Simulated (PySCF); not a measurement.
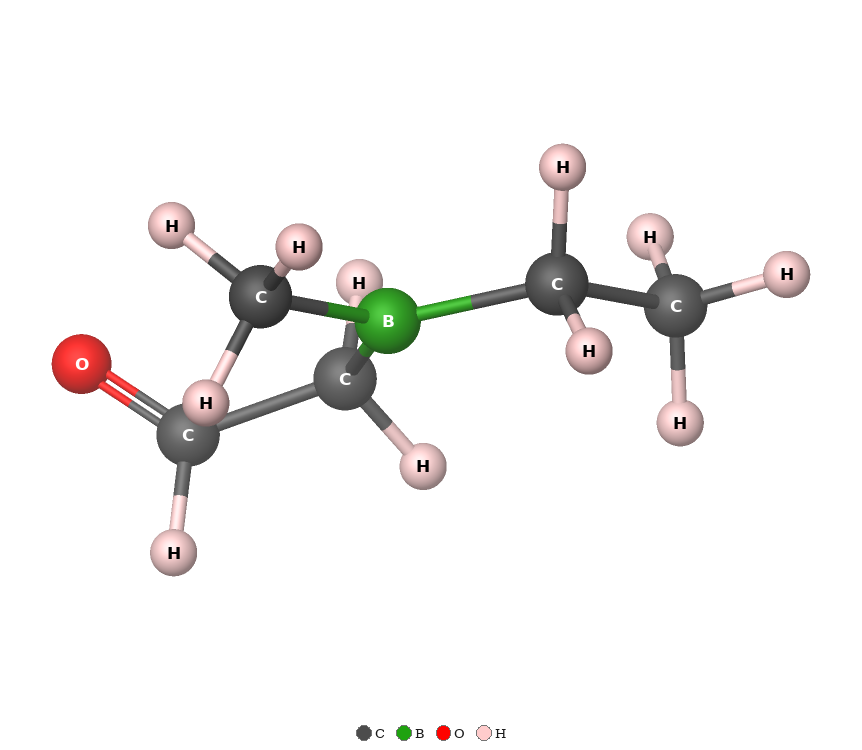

Rendered structure (ball-and-stick style). Multiple sticks mark multiple bonds (one Kekulé form).

The computed structure is the end point of a GFN2-xTB optimisation. No frequency run is at hand to confirm it as a minimum.

What is the molecular formula?

C5H11BO, 18 atoms: 5 carbon, 11 hydrogen, 1 boron and 1 oxygen.

Give a SMILES string for it.

CCB(C)CC=O

More results for the same structure follow; atom numbers are the same in all pictures, views and colours differ.

## Geometry

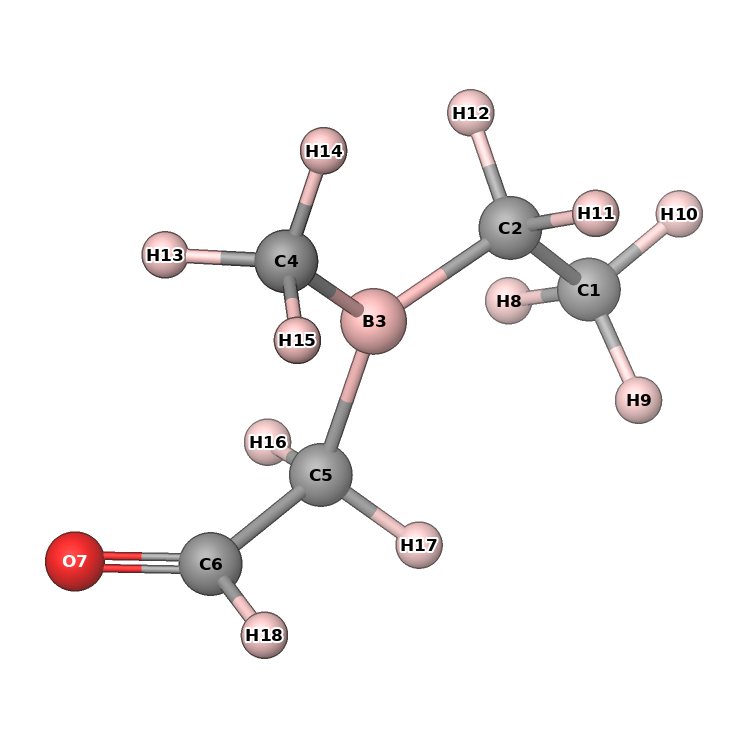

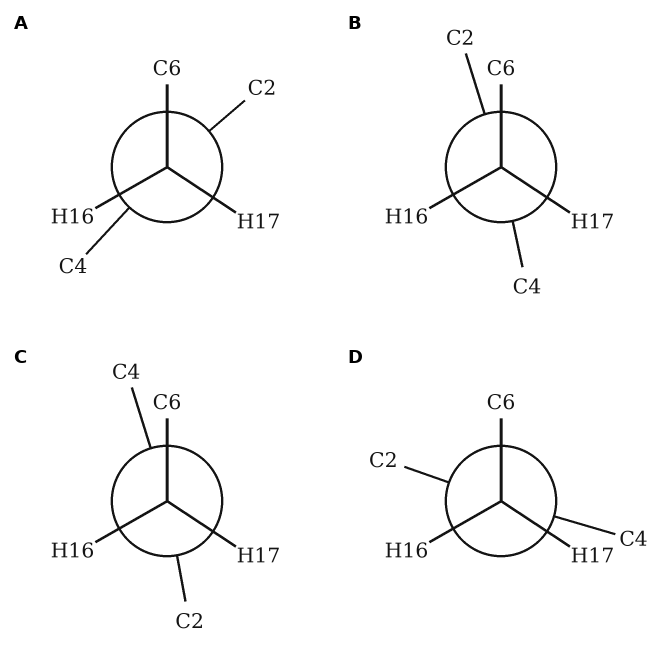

Atoms fade into the background with distance from the viewer. Bonds that would overlap in a projection are set slightly apart. No frequency run is at hand to confirm it as a minimum.

Which Newman projection shows the view along C5–B3, with C5 in front?

C. The torsion angle C6–C5–B3–C2 is 170°, antiperiplanar (anti).

## NMR shielding

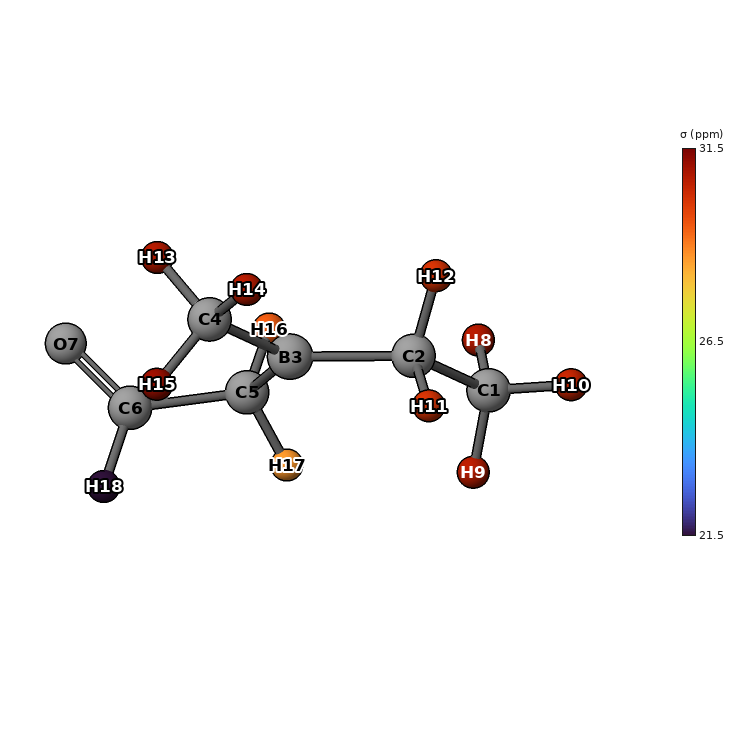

Atoms are coloured by their isotropic NMR shieldings (H only, the others grey). No frequency run is at hand to confirm it as a minimum. Properties computed with GIAO PBE0/pcSseg-1 NMR shielding, non-relativistic, gas phase (PySCF 2.14.0).

Give the isotropic NMR shieldings of the H atoms atom by atom.

```json
{"atom": "H8", "σ (ppm)": "30.73"}
{"atom": "H9", "σ (ppm)": "30.64"}
{"atom": "H10", "σ (ppm)": "30.47"}
{"atom": "H11", "σ (ppm)": "30.15"}
{"atom": "H12", "σ (ppm)": "30.17"}
{"atom": "H13", "σ (ppm)": "30.74"}
{"atom": "H14", "σ (ppm)": "30.69"}
{"atom": "H15", "σ (ppm)": "31.06"}
{"atom": "H16", "σ (ppm)": "29.46"}
{"atom": "H17", "σ (ppm)": "28.66"}
{"atom": "H18", "σ (ppm)": "21.51"}
```

## Excitation

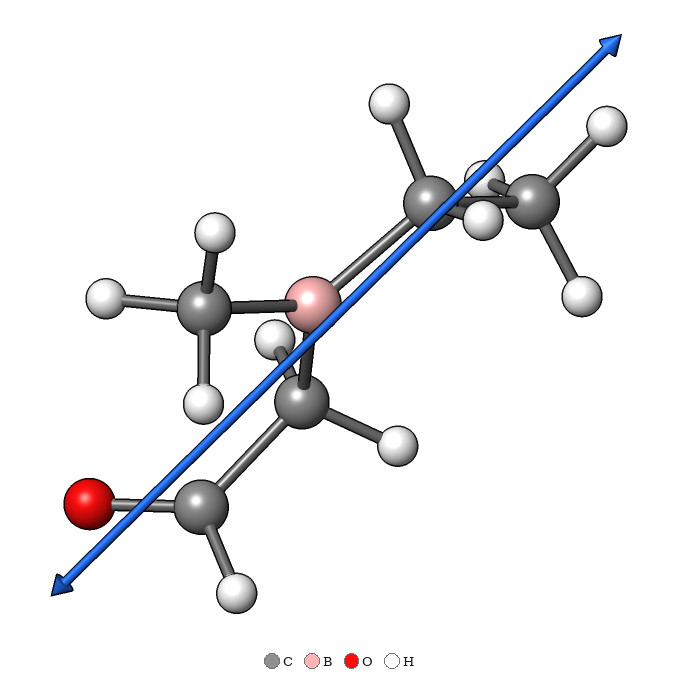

The double arrow shows the direction of the transition dipole to excited singlet state 7 (its length means nothing). No frequency run is at hand to confirm it as a minimum. Method: TDDFT CAM-B3LYP/def2-SVPD, vertical, gas phase, core orbitals frozen in the response (PySCF 2.14.0).

Give its energy, strength and character.

7.81 eV (159 nm), oscillator strength 0.20, of mixed character, with the largest part HOMO−1 → LUMO+2 (weight 0.38); transition dipole 2.58 D.

## Charges

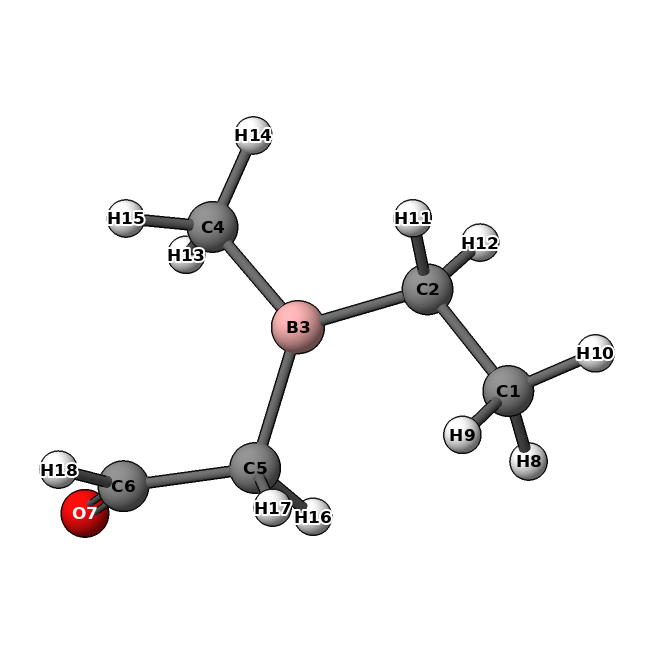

The questions are on Hirshfeld charges. No frequency run is at hand to confirm it as a minimum. Properties computed with PBE0/pcSseg-1, gas phase (PySCF 2.14.0).

Give the Hirshfeld charges atom by atom.

```
atom  value (e)
  C1      −0.12
  C2      −0.14
  B3       0.23
  C4      −0.20
  C5      −0.15
  C6       0.13
  O7      −0.24
  H8       0.04
  H9       0.04
 H10       0.04
 H11       0.05
 H12       0.05
 H13       0.05
 H14       0.04
 H15       0.05
 H16       0.06
 H17       0.05
 H18       0.03
```

The geometry is semi-empirical. Around B such bond lengths and angles can be off by a tenth of an ångström or more and by several degrees, and values that hang on the shape move with them.

Wall-clock times with 18 atoms in the input: PBE0/pcSseg-1 NMR shielding, 39 s; TDDFT CAM-B3LYP/def2-SVPD, 86 s. They ran on one thread (processor not recorded). Each time covers all that its run computed.
